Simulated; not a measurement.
## Pulling apart: C2, between Cu (111) faces with pyramids

Aim: conductance and force as the electrodes are drawn apart.

Calculated with an electronic-structure code; DFT PBE, plane waves, PAW; relaxation of a junction, electrodes held but for their tips, in the first sound run; inputs show where later runs differ.

## Step 1: The starting structure

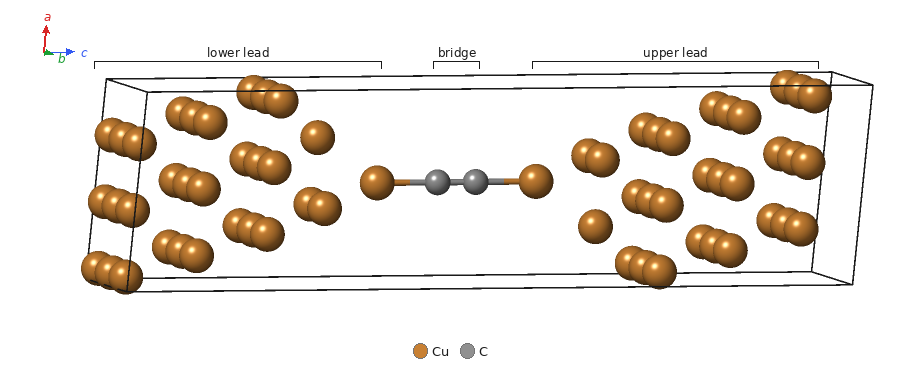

The cell as given, from the side, with the c axis across the page (copper orange, carbon grey).

The cell holds 64 atoms: 62 Cu and 2 C. Its edges and angles: a = 7.700 Å, b = 7.700 Å, c = 23.771 Å, α = 90.0°, β = 90.0°, γ = 60.0°. Electrodes: Cu (111) 3x3 face with a four-atom pyramid; the apex atoms were set 5.202 Å apart. Regions: lower lead, 31 atoms (31 Cu); bridge, 2 atoms (2 C); upper lead, 31 atoms (31 Cu). The structure is stacked along c, and the current runs across the ab planes.

## Step 2: Relaxation of the scattering region, displacement 0 Å

The bridge and the electrodes' tips relax, while 54 atoms stay at the lead's spacing, so that the ends still repeat as a lead.

input.yaml

```yaml
crystal:
  lattice:
    - [7.7003928471, 0.0, 0.0]
    - [3.8501964236, 6.6687358247, 0.0]
    - [0.0, 0.0, 23.7706238876]
  atoms:
    - { symbol: Cu, position: [0.722222222, 0.722222222, 0.0] }
    - { symbol: Cu, position: [0.722222222, 0.055555556, 0.0] }
    - { symbol: Cu, position: [0.722222222, 0.388888889, 0.0] }
    - { symbol: Cu, position: [0.055555556, 0.722222222, 0.0] }
    - { symbol: Cu, position: [0.055555556, 0.055555556, 0.0] }
    - { symbol: Cu, position: [0.055555556, 0.388888889, 0.0] }
    - { symbol: Cu, position: [0.388888889, 0.722222222, 0.0] }
    - { symbol: Cu, position: [0.388888889, 0.055555556, 0.0] }
    - { symbol: Cu, position: [0.388888889, 0.388888889, 0.0] }
    - { symbol: Cu, position: [0.833333333, 0.833333333, 0.088166869] }
    - { symbol: Cu, position: [0.833333333, 0.166666667, 0.088166869] }
    - { symbol: Cu, position: [0.833333333, 0.5, 0.088166869] }
    - { symbol: Cu, position: [0.166666667, 0.833333333, 0.088166869] }
    - { symbol: Cu, position: [0.166666667, 0.166666667, 0.088166869] }
    - { symbol: Cu, position: [0.166666667, 0.5, 0.088166869] }
    - { symbol: Cu, position: [0.5, 0.833333333, 0.088166869] }
    - { symbol: Cu, position: [0.5, 0.166666667, 0.088166869] }
    - { symbol: Cu, position: [0.5, 0.5, 0.088166869] }
    - { symbol: Cu, position: [0.944444444, 0.944444444, 0.176333738] }
    - { symbol: Cu, position: [0.944444444, 0.277777778, 0.176333738] }
    - { symbol: Cu, position: [0.944444444, 0.611111111, 0.176333738] }
    - { symbol: Cu, position: [0.277777778, 0.944444444, 0.176333738] }
    - { symbol: Cu, position: [0.277777778, 0.277777778, 0.176333738] }
    - { symbol: Cu, position: [0.277777778, 0.611111111, 0.176333738] }
    - { symbol: Cu, position: [0.611111111, 0.944444444, 0.176333738] }
    - { symbol: Cu, position: [0.611111111, 0.277777778, 0.176333738] }
    - { symbol: Cu, position: [0.611111111, 0.611111111, 0.176333738] }
    - { symbol: Cu, position: [0.388888889, 0.388888889, 0.264500606] }
    - { symbol: Cu, position: [0.722222222, 0.388888889, 0.264500606] }
    - { symbol: Cu, position: [0.388888889, 0.722222222, 0.264500606] }
    - { symbol: Cu, position: [0.5, 0.5, 0.346495794] }
    - { symbol: C, position: [0.5, 0.5, 0.429623608] }
    - { symbol: C, position: [0.5, 0.5, 0.482209523] }
    - { symbol: Cu, position: [0.5, 0.5, 0.565337337] }
    - { symbol: Cu, position: [0.611111111, 0.611111111, 0.647332525] }
    - { symbol: Cu, position: [0.277777778, 0.611111111, 0.647332525] }
    - { symbol: Cu, position: [0.611111111, 0.277777778, 0.647332525] }
    - { symbol: Cu, position: [0.388888889, 0.388888889, 0.735499394] }
    - { symbol: Cu, position: [0.388888889, 0.722222222, 0.735499394] }
    - { symbol: Cu, position: [0.388888889, 0.055555556, 0.735499394] }
    - { symbol: Cu, position: [0.722222222, 0.388888889, 0.735499394] }
    - { symbol: Cu, position: [0.722222222, 0.722222222, 0.735499394] }
    - { symbol: Cu, position: [0.722222222, 0.055555556, 0.735499394] }
    - { symbol: Cu, position: [0.055555556, 0.388888889, 0.735499394] }
    - { symbol: Cu, position: [0.055555556, 0.722222222, 0.735499394] }
    - { symbol: Cu, position: [0.055555556, 0.055555556, 0.735499394] }
    - { symbol: Cu, position: [0.5, 0.5, 0.823666262] }
    - { symbol: Cu, position: [0.5, 0.833333333, 0.823666262] }
    - { symbol: Cu, position: [0.5, 0.166666667, 0.823666262] }
    - { symbol: Cu, position: [0.833333333, 0.5, 0.823666262] }
    - { symbol: Cu, position: [0.833333333, 0.833333333, 0.823666262] }
    - { symbol: Cu, position: [0.833333333, 0.166666667, 0.823666262] }
    - { symbol: Cu, position: [0.166666667, 0.5, 0.823666262] }
    - { symbol: Cu, position: [0.166666667, 0.833333333, 0.823666262] }
    - { symbol: Cu, position: [0.166666667, 0.166666667, 0.823666262] }
    - { symbol: Cu, position: [0.611111111, 0.611111111, 0.911833131] }
    - { symbol: Cu, position: [0.611111111, 0.944444444, 0.911833131] }
    - { symbol: Cu, position: [0.611111111, 0.277777778, 0.911833131] }
    - { symbol: Cu, position: [0.944444444, 0.611111111, 0.911833131] }
    - { symbol: Cu, position: [0.944444444, 0.944444444, 0.911833131] }
    - { symbol: Cu, position: [0.944444444, 0.277777778, 0.911833131] }
    - { symbol: Cu, position: [0.277777778, 0.611111111, 0.911833131] }
    - { symbol: Cu, position: [0.277777778, 0.944444444, 0.911833131] }
    - { symbol: Cu, position: [0.277777778, 0.277777778, 0.911833131] }
kpoints:
  mp_grid: { grid: [2, 2, 1] }
scf:
  occupations: { method: fermi_dirac, width: 0.1 }
hamiltonian:
  xc: pbe
relax:
  constraints:
    - { sites: [0, 1, 2, 3, 4, 5, 6, 7, 8, 9, 10, 11, 12, 13, 14, 15, 16, 17, 18, 19, 20, 21, 22, 23, 24, 25, 26, 37, 38, 39, 40, 41, 42, 43, 44, 45, 46, 47, 48, 49, 50, 51, 52, 53, 54, 55, 56, 57, 58, 59, 60, 61, 62, 63] }
  f_tol: 0.05
  max_steps: 45
```

Run with:

```console
$ dft run input.yaml --threads 16 --pin off --max-ram 61440MiB --backend cuda --events-out ev --progress --plain --runs-dir out --max-vram 78GiB
```

Numbers of over 12 decimals in the logs are rounded to 6 here.

Output:

```text
Engine: dft, aarch64-unknown-linux-gnu
Pseudopotentials: kind: paw
Pseudopotential: Cu, paw, valence charge 19, recommended cutoff 420 eV (normal), Cu.paw
Pseudopotential: C, paw, valence charge 4, recommended cutoff 420 eV (normal), C.paw
Functional definition: PBE
  parameter kappa = 0.804
  parameter beta = 0.066725
  exchange = pbe_x(kappa = kappa, mu = beta*pi^2/3)
  correlation = pbe_c(beta = beta)
[...]
Crystal: 64 atoms, lattice volume = 1220.666 Å³
Basis set: ecut = 420 eV, 23761 PW (Γ), exchange–correlation on 108×108×320 points (8 copies of the dense FFT grid, shifted against one another)
Bands: 712, of which v1, the nominal top of the filled ones, is band 593 counted from 1 (592 counted from 0)
Symmetry: 12 space group operations
Space group: P-3m1 (ITA 164), of the structure as read, at distance tolerance 1.1e-4 Å
k-points: 2 of 4
Non-local potential: Cu, projectors of the file, l = 0: 3, l = 1: 2, l = 2: 3, l = 3: 1
Non-local potential: C, projectors of the file, l = 0: 2, l = 1: 2, l = 2: 1
PAW form: soft (Blöchl's): semilocal exchange-correlation on the pseudo side does not see the compensation charge
PAW one-centre angular grid: Cu, 590 points (default); XC on 64 Gauss nodes
PAW one-centre angular grid: C, 110 points (default); XC on 64 Gauss nodes
Initial density: superposition of atomic densities (neutral atoms: chi_scale 0, normalization atom), corrected by the library's trained network
Initial wavefunctions: pseudopotential atomic-orbital guess
[...]
Functional: x = pbe(κ = 0.804, μ = 0.219515), c = pbe(β = 0.066725)
SCF iter   1: F=—  HF=-411245.029558 eV  |F-HF|=—  |Δ(HF+E_count)|=         —  Δρ=5.50e-3  dr2=1.40e0  ethr=1.77e-3  ⟨swp⟩=6.0  Hψ=5440  notcnv=0  defer=73
preconditioner: auto → LDOS  [metal: Δε(μ)=0.016 eV  Ē_g=8.774 eV  σ=0.100 eV  W_gap=0.04  n_scr=434 (ndim 8)  ℏωp=27.9 eV  f_vac=0.343  D(μ)=27.23/eV (n_scr^D=176)  β→1.0]
SCF iter   2: F=—  HF=-411244.965646 eV  |F-HF|=—  |Δ(HF+E_count)|=   6.39e-2  Δρ=5.61e-3  dr2=6.98e-1  ethr=1.18e-4  ⟨swp⟩=2.0  Hψ=2051  notcnv=0  defer=174
[...]
SCF iter   7: F=-411244.917083 eV  HF=-411244.917104 eV  |F-HF|=2.08e-5  |Δ(HF+E_count)|=   2.25e-5  Δρ=5.74e-5  dr2=4.63e-5  ethr=5.27e-9  ⟨swp⟩=4.0  Hψ=6493  notcnv=0
SCF 1 converged in 7 iterations: F = -411244.917083 eV  dr2 = 4.63e-5
  greatest PAW one-centre occupation: 1.000 electrons in one spin orbital (limit 2), on the Cu atom at site 35 (counted from 0), in its partial waves of l = 0
relax step   1: F+E_penalty+E_count = -411244.91708276 eV  Δ(F+E_penalty+E_count) = +0.000e0 eV  max|allowed force component| = 1.663e0 eV/Å  Δτ_max = 0.0000 Å  (7 SCF iters, dr2 threshold 6.25e-5 eV, accepted)
[...]
iter 1 solved again at ethr=8.43e-6 eV; its pass at ethr=3.10e-3 eV (dr2=1.00e-1 eV) is discarded
SCF iter   1: F=—  HF=-411245.158480 eV  |F-HF|=—  |Δ(HF+E_count)|=         —  Δρ=3.00e-3  dr2=9.32e-2  ethr=8.43e-6  ⟨swp⟩=2.5  Hψ=4283  notcnv=0  defer=176
preconditioner: auto → LDOS  [metal: Δε(μ)=0.173 eV  Ē_g=8.826 eV  σ=0.100 eV  W_gap=0.36  n_scr=434 (ndim 8)  ℏωp=27.9 eV  f_vac=0.343  D(μ)=28.49/eV (n_scr^D=188)  β→1.0]
SCF iter   2: F=—  HF=-411245.190179 eV  |F-HF|=—  |Δ(HF+E_count)|=   3.17e-2  Δρ=4.84e-3  dr2=1.66e-1  ethr=7.86e-6  ⟨swp⟩=2.0  Hψ=2375  notcnv=0  defer=176
[...]
SCF iter   6: F=-411245.154212 eV  HF=-411245.154206 eV  |F-HF|=5.17e-6  |Δ(HF+E_count)|=   7.02e-5  Δρ=3.07e-5  dr2=8.94e-6  ethr=8.43e-9  ⟨swp⟩=3.5  Hψ=6053  notcnv=0
SCF 2 converged in 6 iterations: F = -411245.154212 eV  dr2 = 8.94e-6
  greatest PAW one-centre occupation: 1.000 electrons in one spin orbital (limit 2), on the Cu atom at site 36 (counted from 0), in its partial waves of l = 0
relax step   2: F+E_penalty+E_count = -411245.15421159 eV  Δ(F+E_penalty+E_count) = -2.371e-1 eV  max|allowed force component| = 1.018e0 eV/Å  Δτ_max = 0.0454 Å  (6 SCF iters, dr2 threshold 1.00e-4 eV, accepted)
[...]
SCF iter   1: F=—  HF=-411245.307763 eV  |F-HF|=—  |Δ(HF+E_count)|=         —  Δρ=4.23e-3  dr2=1.66e-1  ethr=1.60e-4  ⟨swp⟩=5.5  Hψ=3563  notcnv=0  defer=176
[...]
SCF 3 converged in 7 iterations: F = -411245.282771 eV  dr2 = 3.31e-5
relax step   3: F+E_penalty+E_count = -411245.28277074 eV  Δ(F+E_penalty+E_count) = -1.286e-1 eV  max|allowed force component| = 8.758e-2 eV/Å  Δτ_max = 0.0737 Å  (7 SCF iters, dr2 threshold 6.48e-5 eV, accepted)
[...]
SCF 4 converged in 7 iterations: F = -411245.285392 eV  dr2 = 7.77e-8
relax step   4: F+E_penalty+E_count = -411245.28539232 eV  Δ(F+E_penalty+E_count) = -2.622e-3 eV  max|allowed force component| = 9.182e-3 eV/Å  Δτ_max = 0.0082 Å  (7 SCF iters, accepted)
SCF converged after 7 iterations
[...]
- { symbol: Cu, position: [0.722222, 0.055555556, 1.4062501629743404e-10] }
    - { symbol: Cu, position: [0.722222, 0.388888889, 1.4062501629743404e-10] }
    - { symbol: Cu, position: [0.055556, 0.722222, 1.4062501629743404e-10] }
    - { symbol: Cu, position: [0.055556, 0.055556, 1.4062501629743404e-10] }
    - { symbol: Cu, position: [0.055556, 0.388889, 1.4062501629743404e-10] }
    - { symbol: Cu, position: [0.388889, 0.722222, 1.4062501629743404e-10] }
    - { symbol: Cu, position: [0.388889, 0.055556, 1.4062501629743404e-10] }
    - { symbol: Cu, position: [0.388889, 0.388889, 1.4062501629743404e-10] }
    - { symbol: Cu, position: [0.833333, 0.833333, 0.088167] }
    - { symbol: Cu, position: [0.833333333, 0.166666667, 0.088167] }
    - { symbol: Cu, position: [0.833333, 0.5, 0.088167] }
    - { symbol: Cu, position: [0.166667, 0.833333333, 0.088167] }
    - { symbol: Cu, position: [0.166667, 0.166667, 0.088167] }
    - { symbol: Cu, position: [0.166667, 0.5, 0.088167] }
    - { symbol: Cu, position: [0.5, 0.833333333, 0.088167] }
    - { symbol: Cu, position: [0.5, 0.166666667, 0.088167] }
    - { symbol: Cu, position: [0.5, 0.5, 0.088167] }
    - { symbol: Cu, position: [0.944444, 0.944444, 0.176334] }
    - { symbol: Cu, position: [0.944444444, 0.277778, 0.176334] }
    - { symbol: Cu, position: [0.944444, 0.611111, 0.176334] }
    - { symbol: Cu, position: [0.277778, 0.944444444, 0.176334] }
    - { symbol: Cu, position: [0.277778, 0.277777778, 0.176334] }
    - { symbol: Cu, position: [0.277777778, 0.611111111, 0.176334] }
    - { symbol: Cu, position: [0.611111, 0.944444, 0.176334] }
    - { symbol: Cu, position: [0.611111111, 0.277777778, 0.176334] }
    - { symbol: Cu, position: [0.611111, 0.611111111, 0.176334] }
    - { symbol: Cu, position: [0.393618, 0.393618, 0.261423] }
    - { symbol: Cu, position: [0.712764, 0.393618, 0.261423] }
    - { symbol: Cu, position: [0.393618, 0.712764, 0.261423] }
    - { symbol: Cu, position: [0.5, 0.5, 0.350688] }
    - { symbol: C, position: [0.5, 0.5, 0.429387] }
    - { symbol: C, position: [0.5, 0.5, 0.482446] }
    - { symbol: Cu, position: [0.5, 0.5, 0.561145] }
    - { symbol: Cu, position: [0.606382, 0.606382, 0.650410] }
    - { symbol: Cu, position: [0.287236, 0.606382, 0.650410] }
    - { symbol: Cu, position: [0.606382, 0.287236, 0.650410] }
    - { symbol: Cu, position: [0.388889, 0.388889, 0.735499] }
    - { symbol: Cu, position: [0.388889, 0.722222, 0.735499] }
    - { symbol: Cu, position: [0.388889, 0.055556, 0.735499] }
    - { symbol: Cu, position: [0.722222, 0.388888889, 0.735499] }
    - { symbol: Cu, position: [0.722222, 0.722222222, 0.735499] }
    - { symbol: Cu, position: [0.722222, 0.055555556, 0.735499] }
[...]
- { symbol: Cu, position: [0.166667, 0.5, 0.823666] }
    - { symbol: Cu, position: [0.166667, 0.833333333, 0.823666] }
    - { symbol: Cu, position: [0.166667, 0.166667, 0.823666] }
    - { symbol: Cu, position: [0.611111, 0.611111111, 0.911833] }
    - { symbol: Cu, position: [0.611111, 0.944444, 0.911833] }
    - { symbol: Cu, position: [0.611111111, 0.277777778, 0.911833] }
    - { symbol: Cu, position: [0.944444, 0.611111, 0.911833] }
    - { symbol: Cu, position: [0.944444, 0.944444, 0.911833] }
    - { symbol: Cu, position: [0.944444444, 0.277778, 0.911833] }
    - { symbol: Cu, position: [0.277777778, 0.611111111, 0.911833] }
    - { symbol: Cu, position: [0.277778, 0.944444444, 0.911833] }
    - { symbol: Cu, position: [0.277778, 0.277777778, 0.911833] }
```

It took 4.6 s on 1 × NVIDIA GB200 with 16 threads of Arm Neoverse V2, shared host; peak memory 1.7 GiB; 10 s of CPU time.

Step by step:

```csv
step,energy less that of the first step (eV),largest force component (eV/Å)
1,0.0000,1.6630
2,-0.2371,1.0185
3,-0.3657,0.0876
4,-0.3683,0.0092
```

Forces are held to the 12 operations that the run works with; a distortion that breaks them can't arise in this run.

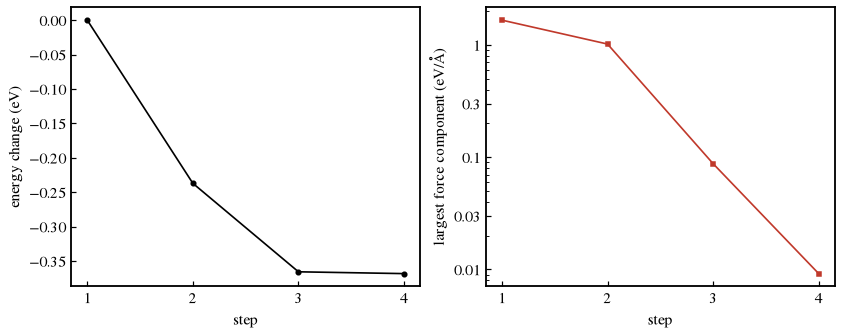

Energy and largest force along the relaxation.

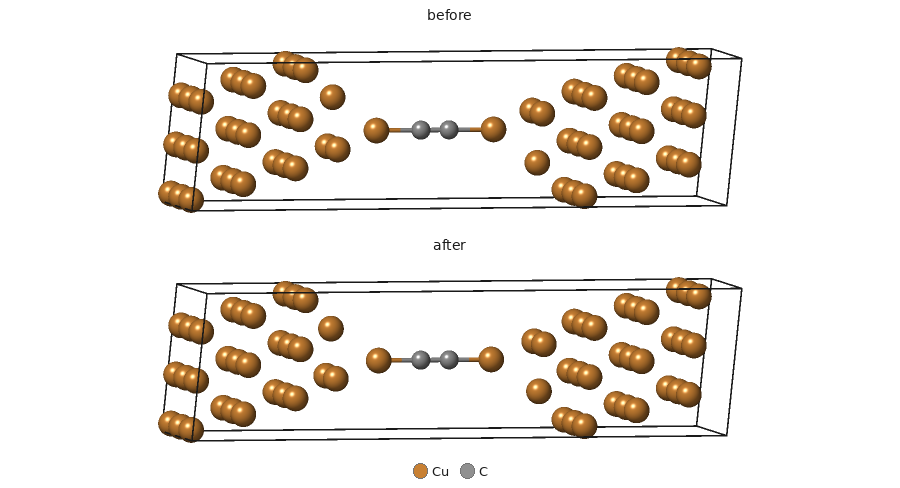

Before and after, at one scale.

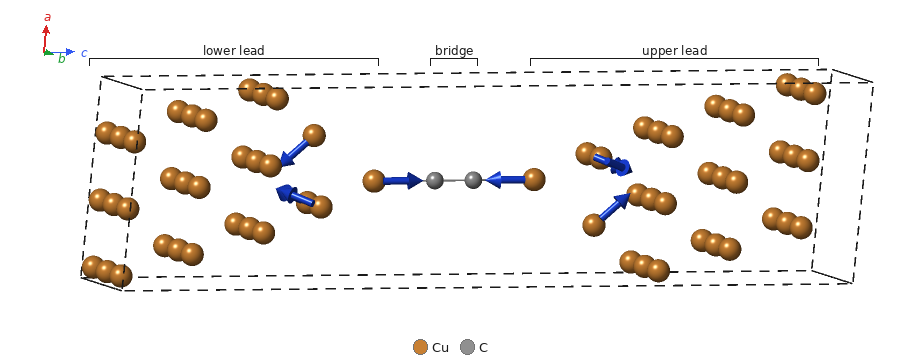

Displacements in the relaxation, exaggerated; the longest in the cell stands for 0.10 Å.

The atoms that moved most (Å):

```csv
atom,dx,dy,dz,length
Cu31,0.000,0.000,0.100,0.100
Cu34,0.000,0.000,-0.100,0.100
Cu36,0.055,-0.032,0.073,0.097
Cu37,0.000,0.063,0.073,0.097
Cu35,-0.055,-0.032,0.073,0.097
Cu29,-0.055,0.032,-0.073,0.097
Cu30,0.000,-0.063,-0.073,0.097
Cu28,0.055,0.032,-0.073,0.097
```

Numbers from this step:

```yaml
energy_at_zero_smearing: -411244.8174 eV
```

The largest force component on a free atom ends at 0.009 eV/Å, under the limit of 0.05. The apex atoms end 5.00 Å apart, and their nearest bridge atoms lie at 1.87 Å (Cu–C) and 1.87 Å (Cu–C).

(Continued in part 2 of 6.)

[Logs are printed without paths, hosts, clocks, repeated set-up lines and the standing remarks that a program may print on its own settings, such as how far it seeks lower states.]

[Hosts, paths, dates, database ids (printed as entryN), source tags and the programs' standing remarks are cut or masked in the printed files.]
